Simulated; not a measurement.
# HfZnB5: from a guess to a relaxed structure, part 3 of 3

The task: take a trial cell of HfZnB5 to zero force and stress.

DFT PBE, scalar-relativistic, plane waves, PAW. The steps go on from the part before.

**4. Full relaxation**

The end of the coarse run is made exact in the group found at a tolerance of 0.06 Å and reduced to its primitive cell.

Input file input.yaml:

```yaml
crystal:
  lattice:
    - [4.4339162387, 0.0, 0.0]
    - [0.0, 4.4339162387, 0.0]
    - [0.0, 0.0, 4.8660479774]
  atoms:
    - { symbol: Hf, position: [0.0, 0.0, 0.0] }
    - { symbol: Zn, position: [0.0, 0.0, 0.5] }
    - { symbol: B, position: [0.6859630563, 0.6859630563, 0.5] }
    - { symbol: B, position: [0.3140369437, 0.3140369437, 0.5] }
    - { symbol: B, position: [0.3140369437, 0.6859630563, 0.5] }
    - { symbol: B, position: [0.6859630563, 0.3140369437, 0.5] }
    - { symbol: B, position: [0.5, 0.5, 0.0] }
basis:
  ecutwfc: 420
kpoints:
  mp_grid: { grid: [8, 8, 8] }
hamiltonian:
  xc: pbe
scf:
  occupations: { method: gaussian, width: 0.1 }
output:
  forces: true
  stress: true
  eigenvalues: true
  write_density: true
  write_potential: true
  elf: true
  volumetric_format: npy
relax:
  adjacent_minimum: "off"
  f_tol: 0.01
  max_steps: 80
  cell: { stress_tol: 0.05 }
```

Run with:

```sh
$ dft run input.yaml --threads 1 --pin off --max-ram 2560MiB --backend cpu --events-out ev --progress --plain --runs-dir out
```

Log:

```text
Warning: RAYON_NUM_THREADS=1 ignored (pool sized by the plan → 1); use --threads N
Engine: dft, x86_64-unknown-linux-gnu
Pseudopotentials: kind: paw
Pseudopotential: Hf, paw, valence charge 26, recommended cutoff 420 eV (normal), Hf.paw
Pseudopotential: Zn, paw, valence charge 12, recommended cutoff 420 eV (normal), Zn.paw
Pseudopotential: B, paw, valence charge 3, recommended cutoff 420 eV (normal), B.paw
Functional definition: PBE
  parameter kappa = 0.804
  parameter beta = 0.06672455060314922
  exchange = pbe_x(kappa = kappa, mu = beta*pi^2/3)
  correlation = pbe_c(beta = beta)
Crystal: 7 atoms, lattice volume = 95.665 Å³
Basis set: ecut = 420 eV, 1897 PW (Γ), exchange–correlation on 60×60×72 points (8 copies of the dense FFT grid, shifted against one another)
Bands: 34, of which v1, the nominal top of the filled ones, is band 27 counted from 1 (26 counted from 0)
Symmetry: 16 space group operations
Space group: P4/mmm (ITA 123), of the structure as read, at distance tolerance 4.6e-5 Å
k-points: 75 of 512
Non-local potential: Hf, projectors of the file, l = 0: 3, l = 1: 2, l = 2: 2, l = 3: 3
Non-local potential: Zn, projectors of the file, l = 0: 2, l = 1: 2, l = 2: 3, l = 3: 1
Non-local potential: B, projectors of the file, l = 0: 2, l = 1: 2, l = 2: 1
PAW form: soft (Blöchl's): semilocal exchange-correlation on the pseudo side does not see the compensation charge
PAW one-centre angular grid: Hf, 590 points (default); XC on 64 Gauss nodes
PAW one-centre angular grid: Zn, 590 points (default); XC on 64 Gauss nodes
PAW one-centre angular grid: B, 110 points (default); XC on 64 Gauss nodes
Initial density: superposition of atomic densities (neutral atoms: chi_scale 0, normalization atom), corrected by the library's trained network
Initial wavefunctions: pseudopotential atomic-orbital guess
Functional: x = pbe(κ = 0.804, μ = 0.2195149727645171), c = pbe(β = 0.06672455060314922)
SCF iter   1: F=—  HF=-19808.781702 eV  |F-HF|=—  |Δ(HF+E_count)|=         —  Δρ=7.00e-3  dr2=1.18e-1  ethr=1.77e-3  ⟨swp⟩=5.4  Hψ=9945  notcnv=0
preconditioner: auto → Kerker (q_TF=auto, 2.473 Å⁻¹)  [metal: Δε(μ)=0.032 eV  Ē_g=10.123 eV  σ=0.100 eV  W_gap=0.18  n_scr=26 (ndim 8)  ℏωp=25.5 eV  f_vac=0.000  D(μ)=3.12/eV (n_scr^D=26)]
SCF iter   2: F=—  HF=-19808.766440 eV  |F-HF|=—  |Δ(HF+E_count)|=   1.53e-2  Δρ=2.72e-3  dr2=1.34e-2  ethr=2.22e-4  ⟨swp⟩=1.0  Hψ=3153  notcnv=0  defer=4
SCF iter   3: F=—  HF=-19808.765895 eV  |F-HF|=—  |Δ(HF+E_count)|=   5.45e-4  Δρ=1.49e-3  dr2=2.02e-3  ethr=2.53e-5  ⟨swp⟩=2.0  Hψ=4019  notcnv=0  defer=4
SCF iter   4: F=—  HF=-19808.765503 eV  |F-HF|=—  |Δ(HF+E_count)|=   3.92e-4  Δρ=8.77e-4  dr2=8.23e-4  ethr=3.82e-6  ⟨swp⟩=2.0  Hψ=4242  notcnv=0  defer=4
SCF iter   5: F=—  HF=-19808.765559 eV  |F-HF|=—  |Δ(HF+E_count)|=   5.55e-5  Δρ=4.31e-4  dr2=1.07e-4  ethr=1.55e-6  ⟨swp⟩=2.0  Hψ=4369  notcnv=0  defer=4
SCF iter   6: F=—  HF=-19808.765491 eV  |F-HF|=—  |Δ(HF+E_count)|=   6.82e-5  Δρ=1.60e-4  dr2=2.20e-5  ethr=2.01e-7  ⟨swp⟩=2.0  Hψ=4128  notcnv=0  defer=4
SCF iter   7: F=—  HF=-19808.765524 eV  |F-HF|=—  |Δ(HF+E_count)|=   3.29e-5  Δρ=5.33e-5  dr2=2.56e-6  ethr=4.15e-8  ⟨swp⟩=2.0  Hψ=4007  notcnv=0  defer=4
SCF iter   8: F=—  HF=-19808.765526 eV  |F-HF|=—  |Δ(HF+E_count)|=   2.02e-6  Δρ=2.91e-5  dr2=5.29e-7  ethr=4.84e-9  ⟨swp⟩=2.0  Hψ=4368  notcnv=0  defer=4
SCF iter   9: F=-19808.765526 eV  HF=-19808.765526 eV  |F-HF|=9.25e-9  |Δ(HF+E_count)|=   8.46e-8  Δρ=4.95e-6  dr2=2.51e-8  ethr=1.89e-10  ⟨swp⟩=10.9  Hψ=19089  notcnv=0
SCF 1 converged in 9 iterations: F = -19808.765526 eV  dr2 = 2.51e-8
relax step   1: F+E_penalty+E_count = -19808.76552564 eV  Δ(F+E_penalty+E_count) = +0.000e0 eV  max|allowed force component| = 1.034e-3 eV/Å  Δτ_max = 0.0000 Å  P = -0.166 GPa  Ω = 95.665 Å³  (9 SCF iters, dr2 threshold 1.00e-7 eV, accepted)
Crystal: 7 atoms, lattice volume = 94.974 Å³
Basis set: ecut = 420 eV, 1849 PW (Γ), exchange–correlation on 60×60×72 points (8 copies of the dense FFT grid, shifted against one another)
Initial density: handed on by an earlier stage of this run
Initial wavefunctions: those handed on with the density
iter 1 solved again at ethr=1.90e-5 eV; its pass at ethr=3.10e-3 eV (dr2=1.00e-2 eV) is discarded
SCF iter   1: F=—  HF=-19808.777371 eV  |F-HF|=—  |Δ(HF+E_count)|=         —  Δρ=1.93e-3  dr2=1.00e-2  ethr=1.90e-5  ⟨swp⟩=1.4  Hψ=12031  notcnv=0
preconditioner: auto → Kerker (q_TF=auto, 2.476 Å⁻¹)  [metal: Δε(μ)=0.055 eV  Ē_g=10.171 eV  σ=0.100 eV  W_gap=0.29  n_scr=26 (ndim 8)  ℏωp=25.6 eV  f_vac=0.000  D(μ)=2.67/eV (n_scr^D=18)]
SCF iter   2: F=—  HF=-19808.775852 eV  |F-HF|=—  |Δ(HF+E_count)|=   1.52e-3  Δρ=8.67e-4  dr2=1.83e-3  ethr=1.89e-5  ⟨swp⟩=1.9  Hψ=2649  notcnv=0
SCF iter   3: F=—  HF=-19808.775533 eV  |F-HF|=—  |Δ(HF+E_count)|=   3.19e-4  Δρ=5.90e-4  dr2=3.60e-4  ethr=3.45e-6  ⟨swp⟩=2.1  Hψ=3552  notcnv=0
SCF iter   4: F=—  HF=-19808.775449 eV  |F-HF|=—  |Δ(HF+E_count)|=   8.37e-5  Δρ=3.28e-4  dr2=1.44e-4  ethr=6.80e-7  ⟨swp⟩=2.0  Hψ=3893  notcnv=0
SCF iter   5: F=—  HF=-19808.775413 eV  |F-HF|=—  |Δ(HF+E_count)|=   3.58e-5  Δρ=1.03e-4  dr2=1.30e-5  ethr=2.72e-7  ⟨swp⟩=2.0  Hψ=3422  notcnv=0
SCF iter   6: F=—  HF=-19808.775414 eV  |F-HF|=—  |Δ(HF+E_count)|=   1.12e-6  Δρ=5.62e-5  dr2=4.21e-6  ethr=2.45e-8  ⟨swp⟩=2.0  Hψ=4485  notcnv=0
SCF iter   7: F=—  HF=-19808.775413 eV  |F-HF|=—  |Δ(HF+E_count)|=   1.51e-6  Δρ=4.06e-5  dr2=1.12e-6  ethr=7.94e-9  ⟨swp⟩=2.0  Hψ=4152  notcnv=0
SCF iter   8: F=-19808.775413 eV  HF=-19808.775413 eV  |F-HF|=1.29e-7  |Δ(HF+E_count)|=   5.00e-8  Δρ=1.25e-5  dr2=1.22e-7  ethr=1.32e-9  ⟨swp⟩=10.1  Hψ=21819  notcnv=0
SCF 2 converged in 8 iterations: F = -19808.775413 eV  dr2 = 1.22e-7
relax step   2: F+E_penalty+E_count = -19808.77541252 eV  Δ(F+E_penalty+E_count) = -9.887e-3 eV  max|allowed force component| = 2.876e-2 eV/Å  Δτ_max = 0.0004 Å  P = +0.302 GPa  Ω = 94.974 Å³  energy of the carried Pulay correction = +5.471e-4 eV  (8 SCF iters, dr2 threshold 7.00e-7 eV, accepted)
Crystal: 7 atoms, lattice volume = 95.197 Å³
iter 1 solved again at ethr=4.05e-6 eV; its pass at ethr=3.10e-3 eV (dr2=2.15e-3 eV) is discarded
SCF iter   1: F=—  HF=-19808.777679 eV  |F-HF|=—  |Δ(HF+E_count)|=         —  Δρ=1.30e-3  dr2=2.29e-3  ethr=4.05e-6  ⟨swp⟩=2.5  Hψ=12121  notcnv=0
preconditioner: auto → Kerker (q_TF=auto, 2.475 Å⁻¹)  [metal: Δε(μ)=0.014 eV  Ē_g=10.167 eV  σ=0.100 eV  W_gap=0.08  n_scr=26 (ndim 8)  ℏωp=25.5 eV  f_vac=0.000  D(μ)=2.55/eV (n_scr^D=18)]
SCF iter   2: F=—  HF=-19808.777323 eV  |F-HF|=—  |Δ(HF+E_count)|=   3.55e-4  Δρ=5.48e-4  dr2=4.13e-4  ethr=4.05e-6  ⟨swp⟩=2.0  Hψ=3289  notcnv=0
SCF iter   3: F=—  HF=-19808.777251 eV  |F-HF|=—  |Δ(HF+E_count)|=   7.26e-5  Δρ=4.77e-4  dr2=2.58e-4  ethr=7.79e-7  ⟨swp⟩=2.0  Hψ=3445  notcnv=0
SCF iter   4: F=—  HF=-19808.777185 eV  |F-HF|=—  |Δ(HF+E_count)|=   6.52e-5  Δρ=1.35e-4  dr2=2.37e-5  ethr=4.88e-7  ⟨swp⟩=2.0  Hψ=3451  notcnv=0
SCF iter   5: F=—  HF=-19808.777183 eV  |F-HF|=—  |Δ(HF+E_count)|=   1.98e-6  Δρ=6.30e-5  dr2=3.35e-6  ethr=4.47e-8  ⟨swp⟩=2.0  Hψ=4107  notcnv=0
SCF iter   6: F=—  HF=-19808.777183 eV  |F-HF|=—  |Δ(HF+E_count)|=   1.90e-7  Δρ=2.84e-5  dr2=1.27e-6  ethr=1.32e-9  ⟨swp⟩=12.0  Hψ=23883  notcnv=0
SCF iter   7: F=-19808.777182 eV  HF=-19808.777182 eV  |F-HF|=6.91e-8  |Δ(HF+E_count)|=   7.91e-7  Δρ=1.41e-5  dr2=1.44e-7  ethr=1.32e-9  ⟨swp⟩=10.0  Hψ=20873  notcnv=0
SCF 3 converged in 7 iterations: F = -19808.777182 eV  dr2 = 1.44e-7
relax step   3: F+E_penalty+E_count = -19808.77718245 eV  Δ(F+E_penalty+E_count) = -1.770e-3 eV  max|allowed force component| = 6.784e-3 eV/Å  Δτ_max = 0.0029 Å  P = -0.026 GPa  Ω = 95.197 Å³  energy of the carried Pulay correction = +2.527e-4 eV  (7 SCF iters, dr2 threshold 7.00e-7 eV, accepted)
Crystal: 7 atoms, lattice volume = 95.200 Å³
iter 1 solved again at ethr=2.73e-8 eV; its pass at ethr=3.10e-3 eV (dr2=1.45e-5 eV) is discarded
SCF iter   1: F=—  HF=-19808.777192 eV  |F-HF|=—  |Δ(HF+E_count)|=         —  Δρ=9.42e-5  dr2=1.61e-5  ethr=2.73e-8  ⟨swp⟩=2.2  Hψ=11682  notcnv=0
preconditioner: auto → Kerker (q_TF=auto, 2.475 Å⁻¹)  [metal: Δε(μ)=0.017 eV  Ē_g=10.154 eV  σ=0.100 eV  W_gap=0.10  n_scr=26 (ndim 8)  ℏωp=25.5 eV  f_vac=0.000  D(μ)=2.56/eV (n_scr^D=18)]
SCF iter   2: F=—  HF=-19808.777215 eV  |F-HF|=—  |Δ(HF+E_count)|=   2.35e-5  Δρ=5.26e-5  dr2=3.77e-6  ethr=2.73e-8  ⟨swp⟩=1.8  Hψ=2984  notcnv=0
SCF iter   3: F=—  HF=-19808.777208 eV  |F-HF|=—  |Δ(HF+E_count)|=   6.94e-6  Δρ=4.35e-5  dr2=1.76e-6  ethr=7.12e-9  ⟨swp⟩=2.4  Hψ=4073  notcnv=0
SCF iter   4: F=—  HF=-19808.777208 eV  |F-HF|=—  |Δ(HF+E_count)|=   6.38e-7  Δρ=1.12e-5  dr2=1.68e-7  ethr=3.31e-9  ⟨swp⟩=2.1  Hψ=3769  notcnv=0
SCF iter   5: F=—  HF=-19808.777208 eV  |F-HF|=—  |Δ(HF+E_count)|=   3.45e-8  Δρ=4.17e-6  dr2=1.71e-8  ethr=3.18e-10  ⟨swp⟩=2.2  Hψ=3645  notcnv=0
SCF iter   6: F=-19808.777208 eV  HF=-19808.777208 eV  |F-HF|=6.62e-10  |Δ(HF+E_count)|=   1.44e-9  Δρ=1.21e-6  dr2=1.53e-9  ethr=2.62e-11  ⟨swp⟩=7.1  Hψ=14501  notcnv=0
SCF 4 converged in 6 iterations: F = -19808.777208 eV  dr2 = 1.53e-9
relax step   4: F+E_penalty+E_count = -19808.77720766 eV  Δ(F+E_penalty+E_count) = -2.520e-5 eV  max|allowed force component| = 1.935e-3 eV/Å  Δτ_max = 0.0000 Å  P = -0.011 GPa  Ω = 95.200 Å³  energy of the carried Pulay correction = +2.574e-4 eV  (6 SCF iters, dr2 threshold 1.39e-8 eV, accepted)
Initial wavefunctions: pseudopotential atomic-orbital guess (no wavefunctions were taken with the density)
iter 1 solved again at ethr=2.27e-7 eV; its pass at ethr=3.10e-3 eV (dr2=1.20e-4 eV) is discarded
SCF iter   1: F=—  HF=-19808.777000 eV  |F-HF|=—  |Δ(HF+E_count)|=         —  Δρ=7.70e-5  dr2=1.66e-7  ethr=2.27e-7  ⟨swp⟩=3.1  Hψ=16058  notcnv=0
preconditioner: auto → Kerker (q_TF=auto, 2.475 Å⁻¹)  [metal: Δε(μ)=0.017 eV  Ē_g=10.155 eV  σ=0.100 eV  W_gap=0.09  n_scr=26 (ndim 8)  ℏωp=25.5 eV  f_vac=0.000  D(μ)=2.56/eV (n_scr^D=18)]
SCF iter   2: F=—  HF=-19808.777054 eV  |F-HF|=—  |Δ(HF+E_count)|=   5.36e-5  Δρ=3.96e-5  dr2=5.94e-8  ethr=3.14e-10  ⟨swp⟩=2.2  Hψ=4503  notcnv=0
SCF iter   3: F=—  HF=-19808.777064 eV  |F-HF|=—  |Δ(HF+E_count)|=   1.01e-5  Δρ=7.68e-6  dr2=2.25e-8  ethr=1.12e-10  ⟨swp⟩=2.0  Hψ=4227  notcnv=0
SCF iter   4: F=—  HF=-19808.777064 eV  |F-HF|=—  |Δ(HF+E_count)|=   1.25e-7  Δρ=9.01e-7  dr2=7.22e-10  ethr=4.24e-11  ⟨swp⟩=2.0  Hψ=4045  notcnv=0
SCF iter   5: F=—  HF=-19808.777064 eV  |F-HF|=—  |Δ(HF+E_count)|=  5.17e-10  Δρ=5.99e-7  dr2=1.77e-10  ethr=1.36e-12  ⟨swp⟩=2.0  Hψ=4221  notcnv=0
SCF iter   6: F=-19808.777064 eV  HF=-19808.777064 eV  |F-HF|=5.82e-11  |Δ(HF+E_count)|=  5.89e-10  Δρ=2.13e-7  dr2=4.35e-11  ethr=1.00e-12  ⟨swp⟩=6.7  Hψ=12284  notcnv=0
SCF 5 converged in 6 iterations: F = -19808.777064 eV  dr2 = 4.35e-11
relax step   5: F+E_penalty+E_count = -19808.77706385 eV  Δ(F+E_penalty+E_count) = +1.438e-4 eV  max|allowed force component| = 2.079e-3 eV/Å  Δτ_max = 0.0000 Å  P = -0.013 GPa  Ω = 95.200 Å³  stress off target by 2.82e-2 GPa  SCF on the basis re-selected at this cell (its energy is not comparable with the rows above)  (6 SCF iters)
basis re-selected at this cell: Δ(F+E_penalty+E_count) = +1.438e-4 eV, ΔP = -0.002 GPa vs the last step (what re-selecting the basis moved, of the pressure what is left beyond the Pulay correction that the steps carried, after the strain that the cell walked since its last selection, with what the two solves' SCF thresholds leave and, on support functions, any second-order correction that the steps lacked; it is no measure of the basis error at this ecutwfc). This SCF's stress stands 2.82e-2 GPa from its target on what of the cell is left free (relax.cell.stress_tol is 5.00e-2 GPa) and its largest allowed force component is 2.08e-3 eV/Å (relax.f_tol is 1.00e-2 eV/Å): within both
SCF converged after 6 iterations
Free energy (F): -19808.777064 eV
Harris-Foulkes:  -19808.777064 eV  (|F-HF|=5.82e-11)
Internal energy: -19808.764266 eV  (E = F + TS)
E sigma→0 (E₀):  -19808.770665 eV
Entropy (-TS):   -0.012798 eV (-1.828 meV/atom)
Fermi energy:    8.997154 eV
--- Per-component energies (eV) ---
  E_band       = -201.933530
  E_kinetic    = 767.836925
  E_local      = -9440.581585  (includes V_loc(G=0)·N_el)
  E_nonlocal   = -580.491208
  E_hartree    = 4253.138826
  E_xc         = -590.516810
  E_vxc        = -498.903314  (∫ρ·V_xc dr)
  E_paw        = -9130.524896  (= ΣΔE_a)
  E_vpaw       = 1043.928219  (= ΣTr[D̂ρ^β])
  E_aug_tail   = -0.000348  (compensation charges beyond the density's cutoff)
  E_ewald      = -5087.625169
  E_smearing   = -0.012798  (= −TS)
  E_closure    = -0.000000  (closes the sum)
  Σ components = -19808.777064   (vs F -19808.777064, Δ=0.00e0)
--- Forces (eV/Å), atoms counted from 1 ---
  atom   1  Hf    -0.00000000     0.00000000     0.00000000
  atom   2  Zn     0.00000000    -0.00000000     0.00000000
  atom   3  B     -0.00207913    -0.00207913    -0.00000000
  atom   4  B      0.00207913     0.00207913     0.00000000
  atom   5  B      0.00207913    -0.00207913     0.00000000
  atom   6  B     -0.00207913     0.00207913    -0.00000000
  atom   7  B     -0.00000000    -0.00000000     0.00000000
  max |Σ_I F_I| component: 1.39e-17 eV/Å
--- Stress (GPa, compression-positive) ---
       -0.006142       0.000000       0.000000
        0.000000      -0.006142      -0.000000
        0.000000      -0.000000      -0.028154
  P = ⅓ Tr σ = -0.0135 GPa (-0.135 kbar)
--- Band table (eV; the first three rows and the last of 75) ---
  k-point 0: bands = ["-54.3978", "-22.9885", "-22.9885", "-22.9734", "-4.4077", "-4.4077", "-4.3776", "-4.3604", "-4.3377", "-4.3377", "-4.3300", "-2.7594", "0.0662", "0.0869", "0.4763", "0.4763", "0.5523", "1.7527", "4.1025", "4.1025", "4.2178", "4.7214", "5.8900", "8.5413", "8.5413", "9.3266", "9.3266", "9.8165", "9.8872", "10.6539", "10.6539", "10.8368", "12.0707", "12.7869"]
  k-point 1: bands = ["-54.3977", "-22.9885", "-22.9885", "-22.9776", "-4.4077", "-4.4077", "-4.3777", "-4.3605", "-4.3384", "-4.3384", "-4.3331", "-2.7141", "0.0879", "0.1187", "0.4913", "0.4913", "0.5539", "1.8305", "3.3776", "4.0993", "4.0993", "5.6844", "5.9211", "8.3343", "8.3343", "9.3632", "9.3632", "9.7770", "9.8517", "10.7133", "10.7827", "10.7827", "11.0664", "12.8223"]
  k-point 2: bands = ["-54.3976", "-22.9887", "-22.9887", "-22.9877", "-4.4077", "-4.4077", "-4.3779", "-4.3608", "-4.3402", "-4.3401", "-4.3401", "-2.5990", "0.0904", "0.2410", "0.5282", "0.5282", "0.5577", "2.0218", "2.5760", "4.0881", "4.0881", "6.0015", "6.7563", "8.0718", "8.0718", "9.1160", "9.1160", "9.5174", "9.7779", "9.9466", "10.9215", "11.3051", "11.3051", "12.4524"]
  k-point 74: bands = ["-54.3972", "-23.0004", "-22.9956", "-22.9956", "-4.4077", "-4.4077", "-4.3770", "-4.3629", "-4.3492", "-4.3429", "-4.3429", "-1.5361", "0.2499", "0.2771", "0.5574", "0.5574", "0.7573", "1.9050", "1.9050", "2.4871", "2.6890", "6.4192", "7.1301", "7.1301", "9.1764", "9.4396", "9.4396", "10.3113", "10.5680", "10.6990", "11.1648", "11.5711", "12.2449", "12.4990"]
--- Relaxed structure (4 steps of the walk, 4 accepted, 1 SCFs on fresh bases) ---
  F+E_penalty+E_count = -19808.77706385 eV   max|allowed force component| = 2.079e-3 eV/Å   (the final SCF, on the basis selected at the relaxed cell)
  cell:  # Å, volume = 95.2000 Å³
    - [4.453944862961326, -1.1202856387804865e-33, 7.468570925203244e-34]
    - [-1.1202856387804865e-33, 4.453944862961326, 1.7737855947357705e-33]
    - [4.098230828928456e-34, 1.946659643741017e-33, 4.798961891575067]
  atoms:
    - { symbol: Hf, position: [1.402742314501899e-20, -1.2171655102487176e-20, -6.536211464761838e-36] }
    - { symbol: Zn, position: [1.4027423145018947e-20, -1.2171655102487092e-20, 0.49999999999999994] }
    - { symbol: B, position: [0.6854441108766858, 0.6854441108766858, 0.49999999999999994] }
    - { symbol: B, position: [0.3145558891233144, 0.3145558891233144, 0.49999999999999994] }
    - { symbol: B, position: [0.3145558891233144, 0.6854441108766858, 0.49999999999999994] }
    - { symbol: B, position: [0.6854441108766858, 0.3145558891233144, 0.49999999999999994] }
    - { symbol: B, position: [0.5, 0.5, -1.2716692899012773e-34] }
```

It took 3.1 min on 1 thread of Intel Xeon at 2.50GHz (Skylake/Cascade Lake), shared host; peak memory 0.54 GiB.

Step by step:

| step | E - E(step 1) (eV/cell) | largest force component (eV/Å) | pressure (GPa) | volume (Å³) |
| --- | --- | --- | --- | --- |
| 1 | 0.0000 | 0.0010 | -0.17 | 95.66 |
| 2 | -0.0099 | 0.0288 | 0.30 | 94.97 |
| 3 | -0.0117 | 0.0068 | -0.03 | 95.20 |
| 4 | -0.0117 | 0.0019 | -0.01 | 95.20 |
| 5 | -0.0115 | 0.0021 | -0.01 | 95.20 |

Step 1 is the start. Step 5 repeats the geometry before it on a plane-wave basis chosen anew for that cell, so its energy need not be comparable with the rows above.

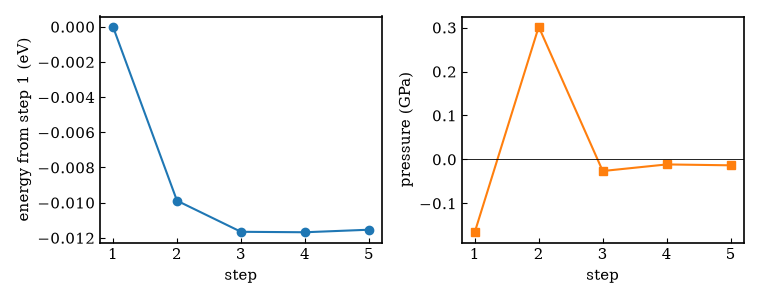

Energy and pressure along the relaxation.

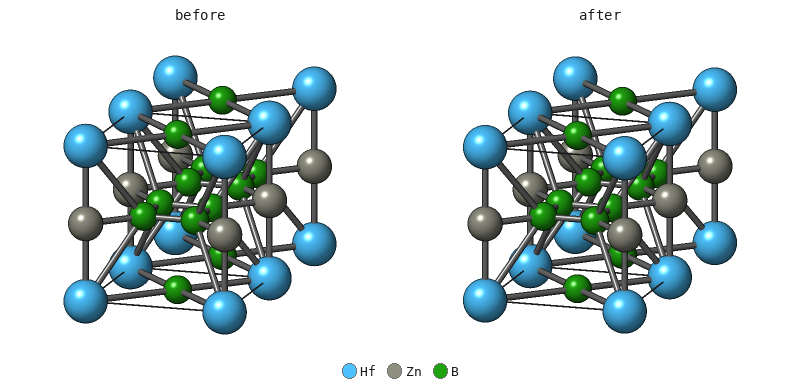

Before and after, at one scale. The change is too small to see at this scale.

|  | before | after | change |
| --- | --- | --- | --- |
| a (Å) | 4.434 | 4.454 | +0.5 % |
| b (Å) | 4.434 | 4.454 | +0.5 % |
| c (Å) | 4.866 | 4.799 | -1.4 % |
| volume (Å³/atom) | 13.67 | 13.60 | -0.5 % |
| shortest distance (Å) | 1.649 | 1.652 | +0.2 % |
| space group (0.01 Å) | P4/mmm | P4/mmm | same |

The run keeps the 16 symmetry operations of the start, so it could not have lowered the symmetry.

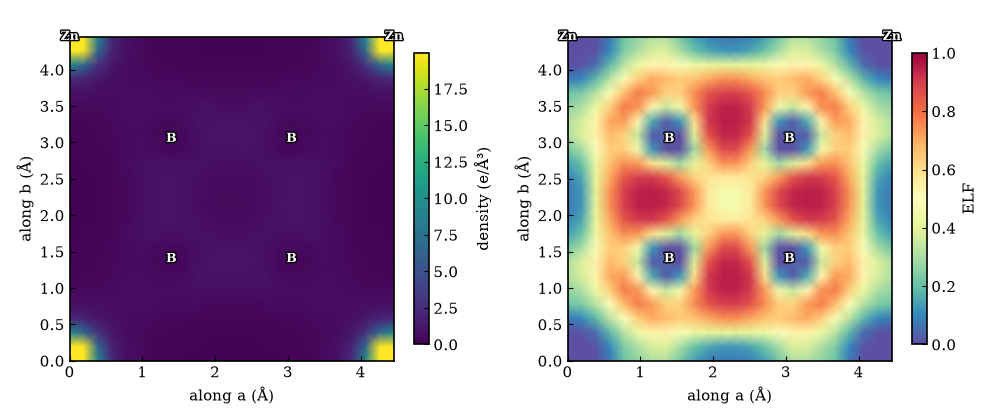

Density (left) and ELF (right) in a lattice plane of the grid's cell (edges 4.45 and 4.45 Å, at 0.500 of the third edge), which holds Zn and B. Only atoms in the plane are labelled; the density scale stops at 19.95 e/Å³. Both are smooth fields of the valence electrons: close to the nuclei they are not physical.

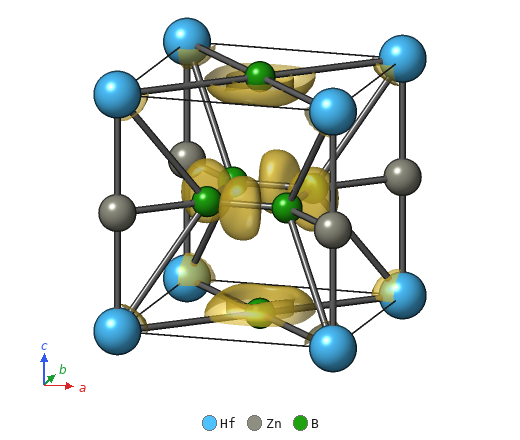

Surface of ELF = 0.81, drawn in one cell.

The highest ELF values outside the cores: 0.95 on the B–B line, 0.8 Å from B; 0.87 in the shell around B, 0.8 Å from B; 0.77 on the B–Zn line, 0.8 Å from B.

**5. Outcome**

What follows sums up all 3 parts. Changes of volume or cell count from the first structure of part 1.

| quantity | value |
| --- | --- |
| symmetry at the end (tolerance 0.05 Å) | space group P4/mmm (No. 123) |
| conventional cell | a = 4.454 Å, b = 4.454 Å, c = 4.799 Å, α = 90.00°, β = 90.00°, γ = 90.00° |
| volume | 13.60 Å³/atom |
| energy over the elements | +1.60 eV/atom |
| gap on the mesh | none (metal) |

In words: The space group P4/mmm (No. 123) is kept, and the volume per atom grows by 57.8 % from the first guess. With a positive formation energy it can't be a ground state. No finished test with a distortion of lower symmetry is shown, so the end may be a saddle point. Spin-orbit coupling is left out for Hf. Where forces pass 15 eV/Å atoms stand far too close, the PAW spheres overlap strongly and those numbers are rough.
